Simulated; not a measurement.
# LiH (001) on BaMoO3(001): work function and capacitance, part 2 of 8

Aim: how a film of LiH (001) changes the work function of BaMoO3(001), and how thick it looks to a field.

Plane-wave DFT, PBEsol, built-in PAW (the session's first sound run).

So far: The structure; The bare metal.

**2. The bare metal (continued)**

Running mean over 4.008 and then 2.04 Å of the planar mean; the ramp of the sawtooth is left out. Electron's electrostatic potential energy less the Fermi level against z:

| z (Å) | electron's electrostatic potential energy less the Fermi level (eV) |
| --- | --- |
| 4 | 1.51 |
| 6 | 0.698 |
| 8 | -3.44 |
| 10 | -7.99 |
| 12 | -8.46 |
| 14 | -8.38 |
| 16 | -8.43 |
| 18 | -7.52 |
| 20 | -2.31 |
| 22 | 2.97 |
| 24 | 3.39 |

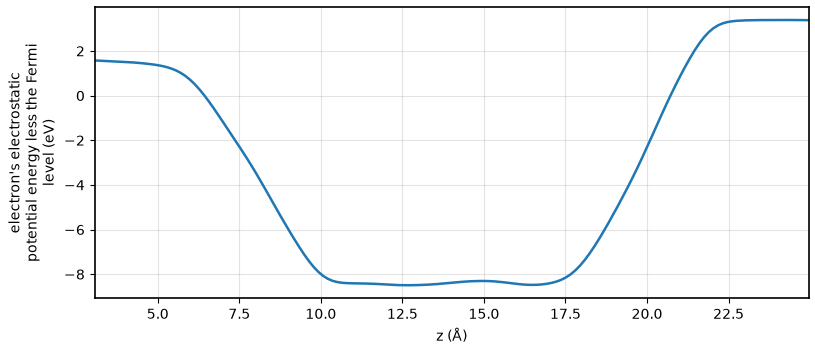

Electron's electrostatic potential energy less the Fermi level against z.

The relaxation took 6 steps and lowered the energy by 0.19 eV; the largest force on the free atoms ends at 7.6e-4 eV/Å.

The work function of the upper face is 3.39 eV.

**3. Film on the metal, relaxed, 19 atoms, units 1**

System of this step: 1 unit of LiH (001) on BaMoO3(001). The cell holds 19 atoms: 3 Ba, 9 O, 3 Mo, 2 Li and 2 H. Its edges and angles: a = 4.080 Å, b = 4.080 Å, c = 30.982 Å, α = 90.0°, β = 90.0°, γ = 90.0°. Regions: metal, 15 atoms (3 Ba, 9 O and 3 Mo); film, 4 atoms (2 Li and 2 H). Vacuum lies along c.

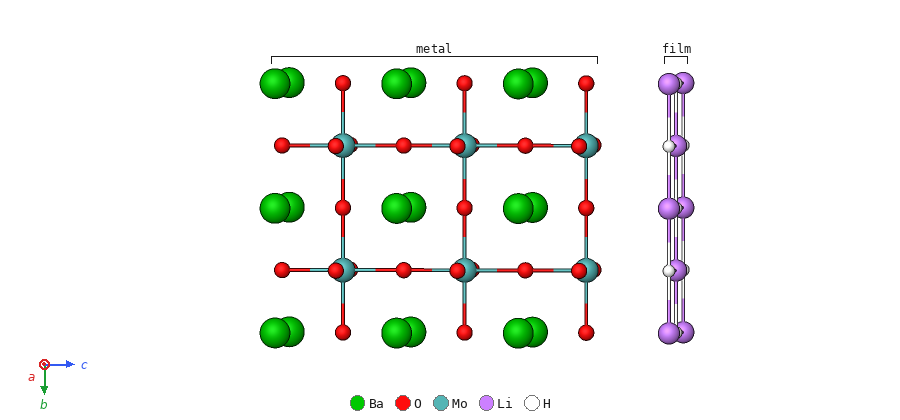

The cell of this step (barium green, oxygen red, molybdenum teal, lithium purple, hydrogen white). 1×2×1 cells are drawn. Some periodic images of atoms are drawn too.

The structure is relaxed first, because levels and dipoles at a surface follow the positions of the outer atoms.

The input, input.yaml:

```yaml
crystal:
  lattice:
    - [4.0800000039, 0.0, 0.0]
    - [0.0, 4.0800000039, 0.0]
    - [0.0, 0.0, 30.9817063374]
  atoms:
    - { symbol: Ba, position: [0.0, 0.0, 0.2904940064] }
    - { symbol: O, position: [0.5, 0.5, 0.2904940064] }
    - { symbol: Mo, position: [0.5, 0.5, 0.3551818982] }
    - { symbol: O, position: [0.0, 0.5, 0.3551818982] }
    - { symbol: O, position: [0.5, 0.0, 0.3551818982] }
    - { symbol: Ba, position: [0.0, 0.0, 0.41986979] }
    - { symbol: O, position: [0.5, 0.5, 0.41986979] }
    - { symbol: Mo, position: [0.5, 0.5, 0.4845576818] }
    - { symbol: O, position: [0.0, 0.5, 0.4845576818] }
    - { symbol: O, position: [0.5, 0.0, 0.4845576818] }
    - { symbol: Ba, position: [0.0, 0.0, 0.5492455736] }
    - { symbol: O, position: [0.5, 0.5, 0.5492455736] }
    - { symbol: Mo, position: [0.5, 0.5, 0.6139334655] }
    - { symbol: O, position: [0.0, 0.5, 0.6139334655] }
    - { symbol: O, position: [0.5, 0.0, 0.6139334655] }
    - { symbol: Li, position: [0.0, 0.0, 0.7095059936] }
    - { symbol: Li, position: [0.5, 0.5, 0.7095059936] }
    - { symbol: H, position: [0.0, 0.5, 0.7095059936] }
    - { symbol: H, position: [0.5, 0.0, 0.7095059936] }
kpoints:
  mp_grid: { grid: [8, 8, 1] }
hamiltonian:
  xc: pbesol
scf:
  occupations: { method: fermi_dirac, width: 0.1 }
  convergence: { dr2_threshold: 1.0e-09 }
efield:
  axis: 3
  dipole_correction: true
  ramp_position: 0.97
  ramp_width: 0.06
relax:
  f_tol: 0.005
  max_steps: 90
  constraints: [{ sites: [0, 1, 2, 3, 4, 5, 6] }]
output:
  write_potential: true
  write_density: true
  volumetric_format: npy
```

Started as:

```console
dft run input.yaml --threads 4 --pin off --max-ram 12288MiB --backend cpu --events-out ev --progress --plain --runs-dir out
```

Numbers of over 12 decimals in the logs are rounded to 6 here.

Log:

```text
[...]
Crystal: 19 atoms, lattice volume = 515.734 Å³
Basis set: ecut = 420 eV, 10095 PW (Γ), exchange–correlation on 60×60×432 points (8 copies of the dense FFT grid, shifted against one another)
Bands: 86, of which v1, the nominal top of the filled ones, is band 67 counted from 1 (66 counted from 0)
Symmetry: 8 space group operations
[...]
k-points: 15 of 64
[...]
SCF iter   1: F=—  HF=-37777.633972 eV  |F-HF|=—  |Δ(HF+E_count)|=         —  Δρ=1.16e-2  dr2=8.92e-1  ethr=1.77e-3  p=-0.119 e·Å  D=-4.18e-2 V/Å  ΔV_dip=1.29 eV  dr2_dipole=6.63e-2  V_vac-E_F(+/−)=2.84/1.55 eV  ⟨swp⟩=12.3  Hψ=7026  notcnv=0  defer=9
[...]
SCF iter  13: F=-37777.499125 eV  HF=-37777.499125 eV  |F-HF|=4.37e-10  |Δ(HF+E_count)|=   2.84e-9  Δρ=3.48e-7  dr2=6.92e-10  ethr=1.00e-12  p=-0.161 e·Å  D=-5.65e-2 V/Å  ΔV_dip=1.75 eV  dr2_dipole=3.68e-12  V_vac-E_F(+/−)=3.38/1.63 eV  ⟨swp⟩=6.7  Hψ=8864  notcnv=0
[...]
SCF 1 converged in 13 iterations: F = -37777.499125 eV  dr2 = 6.92e-10
[...]
relax step   1: F+E_penalty+E_count = -37777.49912503 eV  Δ(F+E_penalty+E_count) = +0.000e0 eV  max|allowed force component| = 2.396e0 eV/Å  Δτ_max = 0.0000 Å  (13 SCF iters, accepted)
[...]
SCF iter  12: F=-37777.716412 eV  HF=-37777.716412 eV  |F-HF|=1.82e-10  |Δ(HF+E_count)|=   2.15e-9  Δρ=2.39e-7  dr2=8.10e-10  ethr=1.00e-12  p=-0.157 e·Å  D=-5.52e-2 V/Å  ΔV_dip=1.71 eV  dr2_dipole=1.07e-10  V_vac-E_F(+/−)=3.31/1.60 eV  ⟨swp⟩=7.9  Hψ=7338  notcnv=0
[...]
SCF 2 converged in 12 iterations: F = -37777.716412 eV  dr2 = 8.10e-10
relax step   2: F+E_penalty+E_count = -37777.71641154 eV  Δ(F+E_penalty+E_count) = -2.173e-1 eV  max|allowed force component| = 5.626e-1 eV/Å  Δτ_max = 0.1950 Å  (12 SCF iters, accepted)
[...]
SCF iter  12: F=-37777.806518 eV  HF=-37777.806518 eV  |F-HF|=1.46e-11  |Δ(HF+E_count)|=   1.04e-9  Δρ=1.76e-7  dr2=5.13e-10  ethr=1.00e-12  p=-0.158 e·Å  D=-5.55e-2 V/Å  ΔV_dip=1.72 eV  dr2_dipole=1.35e-11  V_vac-E_F(+/−)=3.32/1.60 eV  ⟨swp⟩=8.1  Hψ=7840  notcnv=0
[...]
SCF 3 converged in 12 iterations: F = -37777.806518 eV  dr2 = 5.13e-10
relax step   3: F+E_penalty+E_count = -37777.80651769 eV  Δ(F+E_penalty+E_count) = -9.011e-2 eV  max|allowed force component| = 2.209e-1 eV/Å  Δτ_max = 0.1939 Å  (12 SCF iters, accepted)
[...]
relax step   4: F+E_penalty+E_count = -37777.80789455 eV  Δ(F+E_penalty+E_count) = -1.377e-3 eV  max|allowed force component| = 1.111e-1 eV/Å  Δτ_max = 0.0375 Å  (9 SCF iters, accepted)
[...]
relax step   5: F+E_penalty+E_count = -37777.80861132 eV  Δ(F+E_penalty+E_count) = -7.168e-4 eV  max|allowed force component| = 5.415e-2 eV/Å  Δτ_max = 0.0628 Å  (10 SCF iters, accepted)
[...]
relax step   6: F+E_penalty+E_count = -37777.80868796 eV  Δ(F+E_penalty+E_count) = -7.663e-5 eV  max|allowed force component| = 2.416e-2 eV/Å  Δτ_max = 0.0109 Å  (8 SCF iters, accepted)
[...]
relax step   7: F+E_penalty+E_count = -37777.80872350 eV  Δ(F+E_penalty+E_count) = -3.554e-5 eV  max|allowed force component| = 1.071e-2 eV/Å  Δτ_max = 0.0074 Å  (7 SCF iters, accepted)
SCF iter   1: F=—  HF=-37777.807890 eV  |F-HF|=—  |Δ(HF+E_count)|=         —  Δρ=9.10e-5  dr2=1.28e-4  ethr=1.53e-6  p=-0.155 e·Å  D=-5.45e-2 V/Å  ΔV_dip=1.69 eV  dr2_dipole=1.15e-5  V_vac-E_F(+/−)=3.29/1.60 eV  ⟨swp⟩=2.1  Hψ=1777  notcnv=0  defer=31
[...]
SCF iter   6: F=-37777.808729 eV  HF=-37777.808729 eV  |F-HF|=6.84e-10  |Δ(HF+E_count)|=   1.97e-9  Δρ=2.68e-7  dr2=8.24e-10  ethr=1.00e-12  p=-0.156 e·Å  D=-5.46e-2 V/Å  ΔV_dip=1.69 eV  dr2_dipole=4.91e-10  V_vac-E_F(+/−)=3.29/1.60 eV  ⟨swp⟩=8.0  Hψ=8425  notcnv=0
[...]
SCF 8 converged in 6 iterations: F = -37777.808729 eV  dr2 = 8.24e-10
relax step   8: F+E_penalty+E_count = -37777.80872858 eV  Δ(F+E_penalty+E_count) = -5.084e-6 eV  max|allowed force component| = 4.313e-3 eV/Å  Δτ_max = 0.0048 Å  (6 SCF iters, accepted)
NSCF: frozen V_eff on 15 k-points
[...]
SCF converged after 6 iterations
Free energy (F): -37777.808729 eV
[...]
Internal energy: -37777.621831 eV  (E = F + TS)
E sigma→0 (E₀):  -37777.715280 eV
Entropy (-TS):   -0.186897 eV (-9.837 meV/atom)
Fermi energy:    4.172896 eV
Dipole field:    D = -0.054634 V/Å  (p = -0.155715 e·Å, saw-weighted, corrected)
Work function:   Φ+ = 3.2920 eV   Φ− = 1.5989 eV
[...]
--- Forces (eV/Å), atoms counted from 1 ---
  atom   1  Ba     0.00000000     0.00000000     0.80012227
  atom   2  O     -0.00000000     0.00000000    -0.02317146
  atom   3  Mo     0.00000000     0.00000000    -0.35646980
  atom   4  O      0.00000000     0.00000000    -0.21098467
  atom   5  O      0.00000000     0.00000000    -0.21098467
  atom   6  Ba     0.00000000     0.00000000     0.03105400
  atom   7  O     -0.00000000     0.00000000    -0.03017657
  atom   8  Mo    -0.00000000     0.00000000     0.00431288
  atom   9  O      0.00000000     0.00000000    -0.00091546
  atom  10  O      0.00000000     0.00000000    -0.00091546
  atom  11  Ba     0.00000000     0.00000000     0.00040810
  atom  12  O      0.00000000     0.00000000    -0.00189628
  atom  13  Mo     0.00000000     0.00000000     0.00019427
  atom  14  O     -0.00000000     0.00000000    -0.00016685
  atom  15  O      0.00000000     0.00000000    -0.00016685
  atom  16  Li     0.00000000     0.00000000    -0.00007475
  atom  17  Li    -0.00000000     0.00000000     0.00024830
  atom  18  H      0.00000000     0.00000000    -0.00015405
  atom  19  H      0.00000000     0.00000000    -0.00015405
  max |Σ_I F_I| component: 1.09e-4 eV/Å
--- Band table (eV; the first three rows and the last of 15) ---
  k-point 0: bands = [... 63 lower, 2.3170, 2.4166, 2.7275, 2.7275, 2.7336, 3.7751, 3.7751, 4.1218, ... 15 higher]
  k-point 1: bands = [... 63 lower, 2.7067, 2.7764, 2.8406, 3.0252, 3.1794, 3.7502, 3.7861, 3.8871, ... 15 higher]
  k-point 2: bands = [... 63 lower, 2.7598, 3.0237, 3.6218, 3.6506, 3.7446, 3.8379, 4.0246, 4.2428, ... 15 higher]
  k-point 14: bands = [... 63 lower, 1.6886, 4.9004, 4.9004, 5.1001, 5.3247, 5.3247, 5.4836, 5.6505, ... 15 higher]
--- Relaxed structure (8 steps of the walk, 8 accepted, 0 SCFs on fresh bases) ---
  F+E_penalty+E_count = -37777.80872858 eV   max|allowed force component| = 4.313e-3 eV/Å
  atoms:
    - { symbol: Ba, position: [0.0, 0.0, 0.290494] }
    - { symbol: O, position: [0.5, 0.5, 0.290494] }
    - { symbol: Mo, position: [0.5, 0.5, 0.355182] }
    - { symbol: O, position: [0.0, 0.5, 0.355182] }
    - { symbol: O, position: [0.5, 0.0, 0.355182] }
    - { symbol: Ba, position: [0.0, 0.0, 0.419870] }
    - { symbol: O, position: [0.5, 0.5, 0.419870] }
    - { symbol: Mo, position: [0.5, 0.5, 0.482806] }
    - { symbol: O, position: [0, 0.5, 0.483105] }
    - { symbol: O, position: [0.5, 0.0, 0.483105] }
    - { symbol: Ba, position: [0, 0.0, 0.550038] }
    - { symbol: O, position: [0.5, 0.5, 0.546604] }
    - { symbol: Mo, position: [0.5, 0.5, 0.608350] }
    - { symbol: O, position: [0, 0.5, 0.610355] }
    - { symbol: O, position: [0.5, 0.0, 0.610355] }
    - { symbol: Li, position: [0, 0.0, 0.701593] }
    - { symbol: Li, position: [0.5, 0.5, 0.720503] }
    - { symbol: H, position: [0, 0.5, 0.712077] }
    - { symbol: H, position: [0.5, 0.0, 0.712077] }
```

Run time: 2.9 min. Hardware: 4 threads of Arm Neoverse V1, shared host; peak memory 1.5 GiB; 11 min of CPU time.

Step by step:

```csv
step,energy less that of the first step (eV),largest force component (eV/Å)
1,0.0000,2.3961
2,-0.2173,0.5626
3,-0.3074,0.2209
4,-0.3088,0.1111
5,-0.3095,0.0541
6,-0.3096,0.0242
7,-0.3096,0.0107
8,-0.3096,0.0043
```

The run keeps the 8 symmetry operations that it works with, so distortions that break them were not tested.

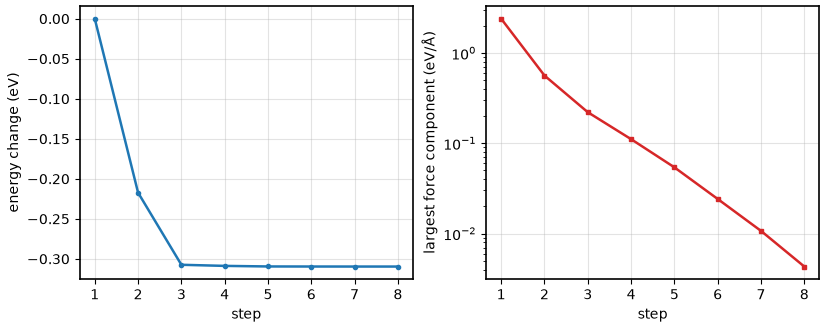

Energy and largest force along the relaxation.

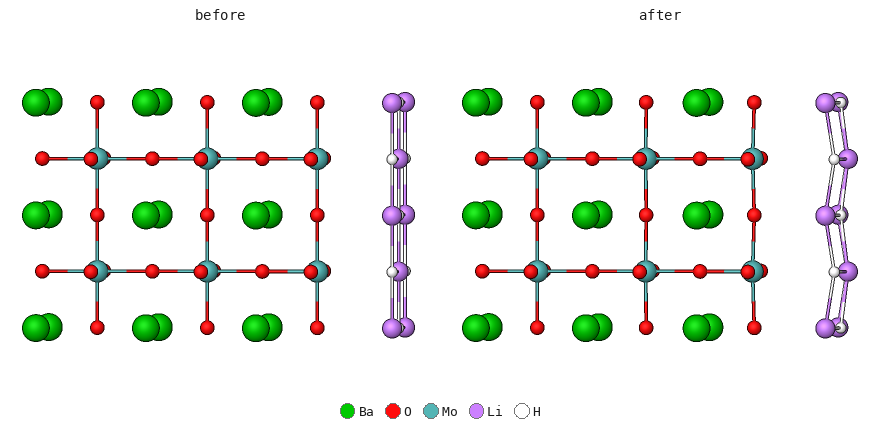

The structure before and after the relaxation, drawn at the same scale.

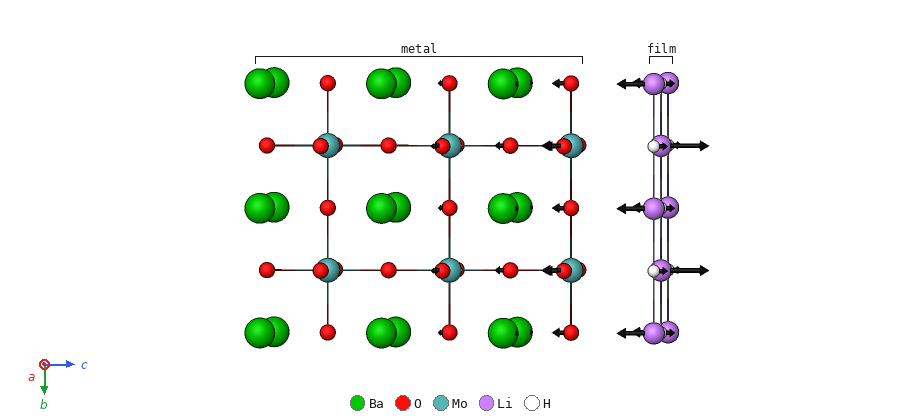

Displacements in the relaxation, exaggerated; the longest in the cell stands for 0.34 Å. 1×2×1 cells are drawn. Some periodic images of atoms are drawn too.

The atoms that moved most (Å):

```csv
atom,dx,dy,dz,length
Li17,0.000,0.000,0.341,0.341
Li16,0.000,0.000,-0.245,0.245
Mo13,0.000,0.000,-0.173,0.173
O14,0.000,0.000,-0.111,0.111
O15,0.000,0.000,-0.111,0.111
O12,0.000,0.000,-0.082,0.082
H18,0.000,0.000,0.080,0.080
H19,0.000,0.000,0.080,0.080
```

Final coordinates:

```cif
data_structure
_symmetry_space_group_name_H-M 'P 1'
_symmetry_Int_Tables_number 1
_cell_length_a 4.0800
_cell_length_b 4.0800
_cell_length_c 30.9817
_cell_angle_alpha 90.000
_cell_angle_beta 90.000
_cell_angle_gamma 90.000
_cell_volume 515.73
loop_
_atom_site_label
_atom_site_type_symbol
_atom_site_fract_x
_atom_site_fract_y
_atom_site_fract_z
_atom_site_occupancy
Ba1 Ba 0.00000 0.00000 0.29049 1
O2 O 0.50000 0.50000 0.29049 1
Mo3 Mo 0.50000 0.50000 0.35518 1
O4 O 0.00000 0.50000 0.35518 1
O5 O 0.50000 0.00000 0.35518 1
Ba6 Ba 0.00000 0.00000 0.41987 1
O7 O 0.50000 0.50000 0.41987 1
Mo8 Mo 0.50000 0.50000 0.48281 1
O9 O 0.00000 0.50000 0.48311 1
O10 O 0.50000 0.00000 0.48311 1
Ba11 Ba 0.00000 0.00000 0.55004 1
O12 O 0.50000 0.50000 0.54660 1
Mo13 Mo 0.50000 0.50000 0.60835 1
O14 O 0.00000 0.50000 0.61035 1
O15 O 0.50000 0.00000 0.61035 1
Li16 Li 0.00000 0.00000 0.70159 1
Li17 Li 0.50000 0.50000 0.72050 1
H18 H 0.00000 0.50000 0.71208 1
H19 H 0.50000 0.00000 0.71208 1
```

This step gave:

```yaml
energy_at_zero_smearing: -37777.7153 eV
work_function_upper_face: 3.292 eV
work_function_lower_face: 1.599 eV
dipole_along_the_normal: -0.1557 e·Å
step_between_the_vacuum_levels: 1.693 eV
```

Running mean over 4.008 and then 2.04 Å of the planar mean; the ramp of the sawtooth is left out. The electron's electrostatic potential energy less the Fermi level by z:

```
z (Å)  electron's electrostatic potential energy less the Fermi level (eV)
    4                                                                 1.51
    6                                                                0.698
    8                                                                -3.44
   10                                                                -7.99
   12                                                                -8.46
   14                                                                -8.39
   16                                                                -8.42
   18                                                                -7.53
   20                                                                -3.49
   22                                                                0.594
   24                                                                 2.09
   26                                                                 3.27
```

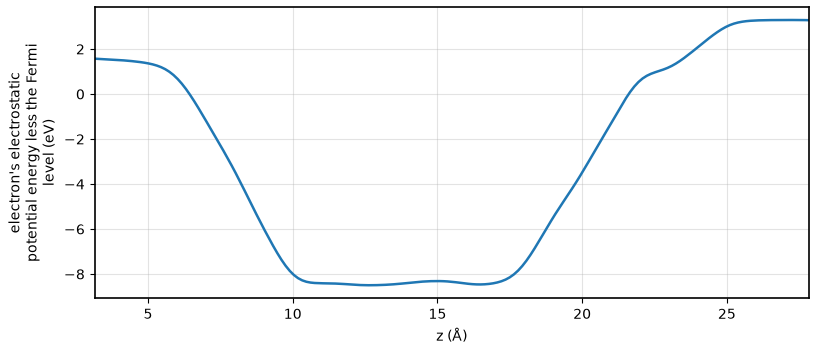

Electron's electrostatic potential energy less the Fermi level, plotted against z.

The relaxation took 8 steps and lowered the energy by 0.31 eV; the largest force on the free atoms ends at 0.0043 eV/Å.

The work function is now 3.29 eV, -0.10 eV from the bare metal.

**4. Atoms held, 19 atoms, units 1, field 0.1 V/Å**

A sawtooth potential applies the field, turning back in the middle of the vacuum. With the dipole correction the typed value is the field outside the slab. The induced dipole is small, so the SCF threshold is tight.

The input, input.yaml:

```yaml
crystal:
  lattice:
    - [4.0800000039, 0.0, 0.0]
    - [0.0, 4.0800000039, 0.0]
    - [0.0, 0.0, 30.9817063374]
  atoms:
    - { symbol: Ba, position: [0.0, 0.0, 0.2904940064] }
    - { symbol: O, position: [0.5, 0.5, 0.2904940064] }
    - { symbol: Mo, position: [0.5, 0.5, 0.3551818982] }
    - { symbol: O, position: [0.0, 0.5, 0.3551818982] }
    - { symbol: O, position: [0.5, 0.0, 0.3551818982] }
    - { symbol: Ba, position: [0.0, 0.0, 0.41986979] }
    - { symbol: O, position: [0.5, 0.5, 0.41986979] }
    - { symbol: Mo, position: [0.5, 0.5, 0.4828063608] }
    - { symbol: O, position: [0.0, 0.5, 0.48310519] }
    - { symbol: O, position: [0.5, 0.0, 0.48310519] }
    - { symbol: Ba, position: [0.0, 0.0, 0.5500382436] }
    - { symbol: O, position: [0.5, 0.5, 0.5466035379] }
    - { symbol: Mo, position: [0.5, 0.5, 0.6083504914] }
    - { symbol: O, position: [0.0, 0.5, 0.6103545544] }
    - { symbol: O, position: [0.5, 0.0, 0.6103545544] }
    - { symbol: Li, position: [0.0, 0.0, 0.7015929954] }
    - { symbol: Li, position: [0.5, 0.5, 0.7205031791] }
    - { symbol: H, position: [0.0, 0.5, 0.7120773512] }
    - { symbol: H, position: [0.5, 0.0, 0.7120773512] }
kpoints:
  mp_grid: { grid: [8, 8, 1] }
hamiltonian:
  xc: pbesol
scf:
  occupations: { method: fermi_dirac, width: 0.1 }
  convergence: { dr2_threshold: 1.0e-10 }
efield:
  axis: 3
  dipole_correction: true
  ramp_position: 0.97
  ramp_width: 0.06
  amplitude: 0.1
output:
  write_potential: true
  write_density: true
  volumetric_format: npy
```

Log:

```text
[...]
Crystal: 19 atoms, lattice volume = 515.734 Å³
Basis set: ecut = 420 eV, 10095 PW (Γ)
Bands: 86, of which v1, the nominal top of the filled ones, is band 67 counted from 1 (66 counted from 0)
Symmetry: 8 space group operations
[...]
k-points: 15 of 64
[...]
SCF iter   1: F=—  HF=-37800.775284 eV  |F-HF|=—  |Δ(HF+E_count)|=         —  Δρ=1.13e-1  dr2=1.02e2  ethr=3.10e-3  p=0.153 e·Å  D=5.38e-2 V/Å  ΔV_dip=-1.67 eV  dr2_dipole=4.17e0  V_vac-E_F(+/−)=6.35/5.17 eV  ⟨swp⟩=13.1  Hψ=7783  notcnv=0  defer=2
[...]
SCF iter  30: F=-37777.801981 eV  HF=-37777.801981 eV  |F-HF|=5.82e-11  |Δ(HF+E_count)|=   1.51e-9  Δρ=6.94e-8  dr2=7.62e-11  ethr=1.00e-12  p=0.022 e·Å  D=7.81e-3 V/Å  ΔV_dip=-0.24 eV  dr2_dipole=1.48e-11  V_vac-E_F(+/−)=3.96/1.36 eV  ⟨swp⟩=18.1  Hψ=7292  notcnv=0
[...]
SCF 1 converged in 30 iterations: F = -37777.801981 eV  dr2 = 7.62e-11
[...]
SCF converged after 30 iterations
Free energy (F): -37777.801981 eV
[...]
Internal energy: -37777.612554 eV  (E = F + TS)
E sigma→0 (E₀):  -37777.707268 eV
Entropy (-TS):   -0.189427 eV (-9.970 meV/atom)
Fermi energy:    4.063771 eV
Dipole field:    D = 0.007805 V/Å  (p = 0.022244 e·Å, saw-weighted, corrected)
Work function:   not extracted (applied field tilts the vacuum); planar V_es + V_field profile in the machine report
[...]
--- Band table (eV; the first three rows and the last of 15) ---
  k-point 0: bands = [... 63 lower, 2.2088, 2.3084, 2.6209, 2.6209, 2.6251, 3.6691, 3.6691, 4.0239, ... 15 higher]
  k-point 1: bands = [... 63 lower, 2.5994, 2.6688, 2.7326, 2.9186, 3.0712, 3.6737, 3.6801, 3.7914, ... 15 higher]
  k-point 2: bands = [... 63 lower, 2.6529, 2.9579, 3.5141, 3.5427, 3.6382, 3.7314, 3.9167, 4.1371, ... 15 higher]
  k-point 14: bands = [... 63 lower, 1.6228, 4.7930, 4.7930, 5.0045, 5.2180, 5.2180, 5.3762, 5.5429, ... 15 higher]
```

The job ended after 82 s (4 threads; peak memory 1.6 GiB).

Numbers from this step:

| Property | Result |
| --- | --- |
| energy at zero smearing | -37777.7073 eV |
| dipole along the normal | 0.02224 e·Å |

The dipole is 0.0222 e·Å.

(Continued in part 3 of 8.)

[Logs are printed without paths, hosts, clocks, repeated set-up lines and the standing remarks that a program may print on its own settings, such as how far it seeks lower states.]

[Hosts, paths, dates, database ids (printed as entryN), source tags and the programs' standing remarks are cut or masked in the printed files.]

[Maps of the electrostatic potential energy from the program leave out the sawtooth potential of an applied field or a dipole correction, so their vacuum need not be flat; planar profiles and work functions include it.]
